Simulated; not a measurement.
SiH5: several calculations on one system

**1. Relaxation**

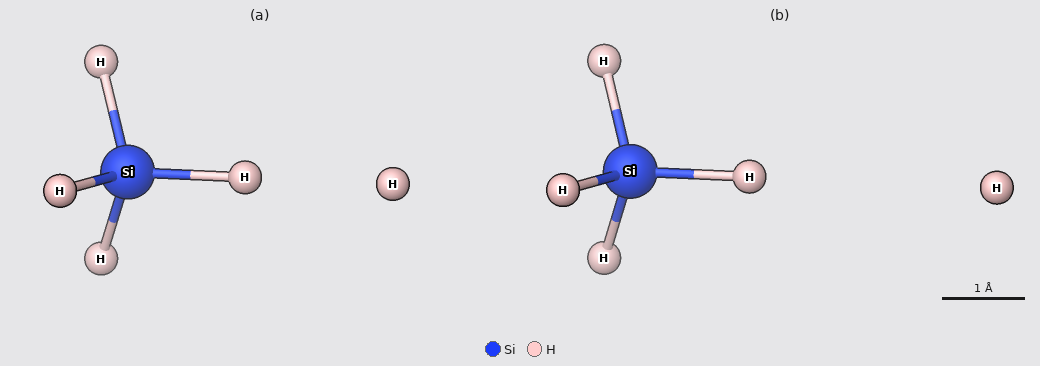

The structure of SiH5 (multiplicity 2) before (left) and after (right) a relaxation, at one scale.

The picture is a ball-and-stick view, seen at a tilt.

The run was meant to prepare an end point of a later path (reaction) calculation, from a guessed geometry; whether the relaxed structure still is that end point isn't judged here.

All numbers below come from UKS PBE/def2-SVP.

Input
```yaml
crystal:
  periodic: [false, false, false]
  atoms:
    - { symbol: Si, position_ang: [0.000284, 0.0, -0.063671] }
    - { symbol: H, position_ang: [0.000131, 0.0, 1.416457] }
    - { symbol: H, position_ang: [1.415723, 0.0, -0.569942] }
    - { symbol: H, position_ang: [-0.707348, 1.225762, -0.570183] }
    - { symbol: H, position_ang: [-0.707348, -1.225762, -0.570183] }
    - { symbol: H, position_ang: [-4.2e-05, 0.0, 3.278922] }
magnetization:
  spin_polarized: true
  initial_magnetization: 1
basis:
  gaussian: { orbitals: def2-SVP }
hamiltonian:
  xc: pbe
relax:
  f_tol: 0.03
  max_steps: 50
```

Command:
```bash
dft run input.yaml --threads 1 --pin off --max-ram 2048MiB --backend cpu --events-out ev --progress --plain --runs-dir out
```

Describe what moved and what it gained.

The largest move after the best rigid fit is that of H6, 1.06 Å. By element the largest moves are H 1.06 Å, Si 0.22 Å. Near-neighbour distances that change, for instance: Si1–H2 1.480 → 1.503 Å. The energy falls by 0.94 kcal/mol in 9 geometry steps. The largest force component goes from 0.62 to 0.0073 eV/Å. The forces were under the threshold at step 4 (counted from 0), but the run went on from there. The run took 11 s on 1 thread of Arm Neoverse V1, with other jobs on the host, peak memory 0.096 GiB.

**2. Relaxation**

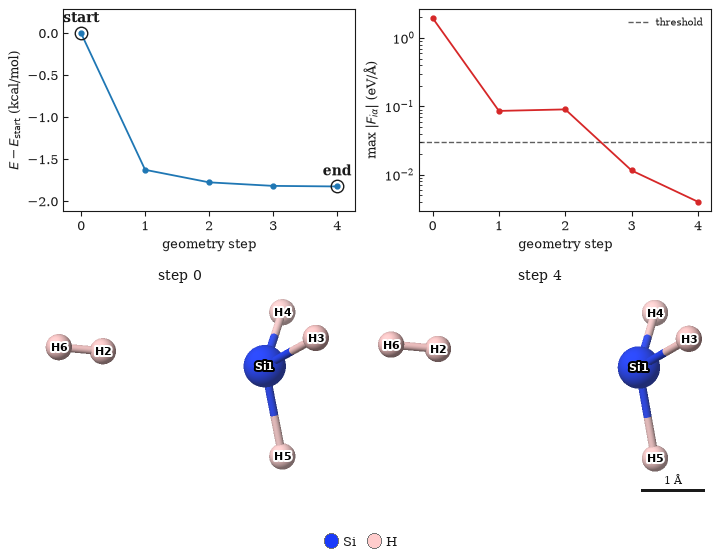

First and last geometry of a relaxation of SiH5 (multiplicity 2), with the history of the run. Style: ball-and-stick. Shown from a free direction.

The run was meant to prepare an end point of a later path (reaction) calculation, from a guessed geometry; whether the relaxed structure still is that end point isn't judged here.

All numbers below come from an electronic-structure code, UKS PBE/def2-SVP.

Input file:
```yaml
crystal:
  periodic: [false, false, false]
  atoms:
    - { symbol: Si, position_ang: [0.000685, 0.0, -0.285672] }
    - { symbol: H, position_ang: [-0.000152, 0.0, 2.379217] }
    - { symbol: H, position_ang: [1.422219, 0.0, -0.759548] }
    - { symbol: H, position_ang: [-0.710433, 1.231297, -0.75862] }
    - { symbol: H, position_ang: [-0.710433, -1.231297, -0.75862] }
    - { symbol: H, position_ang: [-0.000486, 0.0, 3.104643] }
magnetization:
  spin_polarized: true
  initial_magnetization: 1
basis:
  gaussian: { orbitals: def2-SVP }
hamiltonian:
  xc: pbe
relax:
  f_tol: 0.03
  max_steps: 50
```

Command:
```bash
dft run input.yaml --threads 1 --pin off --max-ram 2048MiB --backend cpu --events-out ev --progress --plain --runs-dir out
```

What do the curves and the structures tell?

It converged. The largest move after the best rigid fit is that of H6, 0.46 Å. By element the largest moves are H 0.46 Å, Si 0.23 Å. Near-neighbour distances that change, for instance: H2–H6 0.725 → 0.771 Å, Si1–H3 1.498 → 1.504 Å. The energy falls by 1.82 kcal/mol in 4 geometry steps. Largest force component: 2 eV/Å at the start, 0.004 eV/Å at the end. Cost: 6 s on 1 thread of Arm Neoverse V1 (shared host), peak memory 0.096 GiB.

```csv
step,"E − E(0), kcal/mol","largest force component, eV/Å"
0,0.00,1.9625
1,-1.62,0.0859
2,-1.77,0.0904
3,-1.81,0.0116
4,-1.82,0.0040
```

Limits of the set-up: the start holds two separate molecules, 2.7 Å apart at their closest, whose relative position is a soft coordinate and is computed without a dispersion correction.

**3. Path**

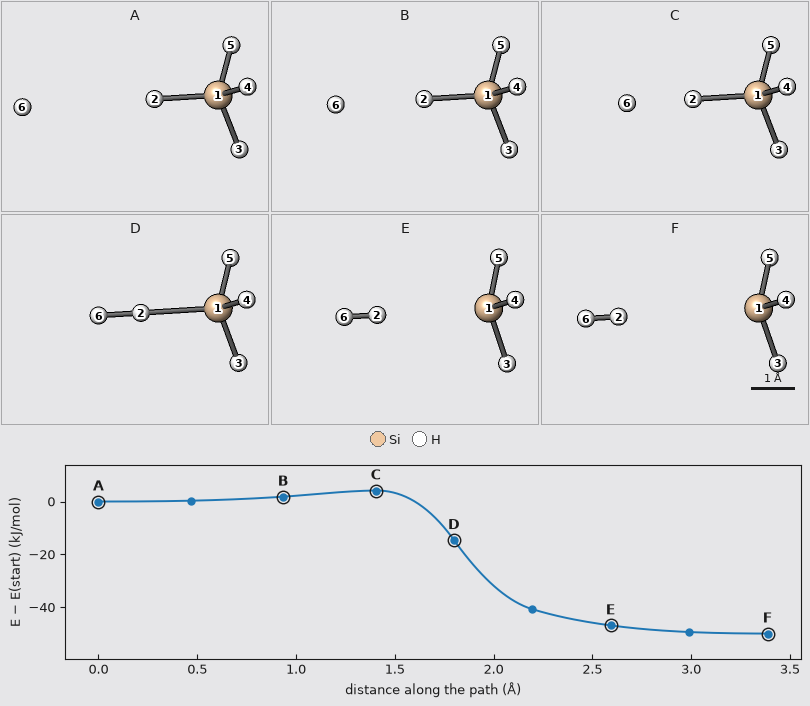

NEB run on SiH$_{5}$ (multiplicity 2), made up at the start of SiH$_{4}$ and H. Images are numbered from 0 (start) to 8 (end). Frames A to F are images 0, 2, 3, 4, 6, 8. A ball-and-stick model, seen at a tilt.

Theory: UKS PBE/def2-SVP. Settings: 7 movable images; climbing image; force threshold 0.05 eV/Å; iteration limit 60; starting path through a guess of the saddle point.

> Read off the barrier and say what moves.

A hydrogen atom shifts from one atom to another. Breaking: Si1–H2 (1.50 → 1.54 at the top → 3.31 Å). Forming: H2–H6 (3.12 → 1.56 at the top → 0.77 Å). The highest point, image 3, lies 4.2 kJ/mol above the start and 54.1 kJ/mol above the end; the end is at −49.9 kJ/mol relative to the start. The band is converged. At the top, the vibrational analysis gives one imaginary mode (400i cm⁻¹), as a transition state must have.

Limits of the set-up: the start holds two separate molecules, 3.1 Å apart at their closest, whose relative position is a soft coordinate and is computed without a dispersion correction.
